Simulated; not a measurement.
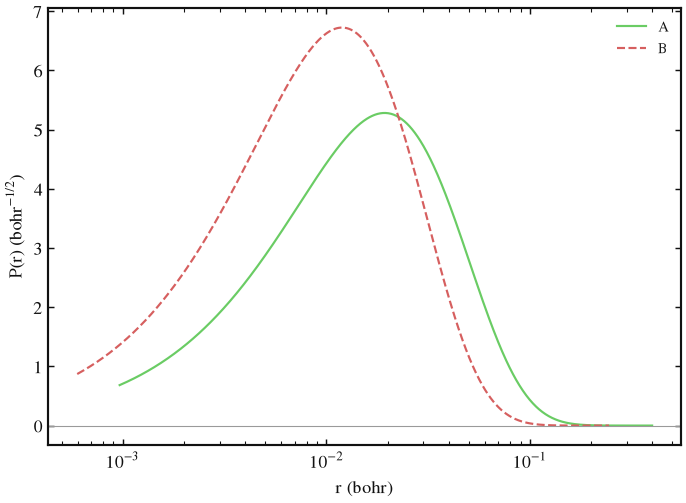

Two nuclei with the same 4 electrons, [He] 2s2, were computed: Po⁸⁰⁺; Te⁴⁸⁺. All numbers are computed, not measured: non-relativistic Kohn-Sham, r2SCAN, spin-polarised, spherical densities, point nucleus (the in-house radial solver).

The plot shows P(r) = r R(r) of the 1s up orbital in both runs.

Q: Assign A and B.

Answer: A is Te⁴⁸⁺ (⟨r⟩ = 0.0291 bohr, eigenvalue −35.06 keV); B is Po⁸⁰⁺ (⟨r⟩ = 0.0180 bohr, eigenvalue −93.19 keV). The larger nuclear charge pulls the orbital in.

Two timed runs behind this needed 0.05 s of wall time each, on one thread (processor not recorded).
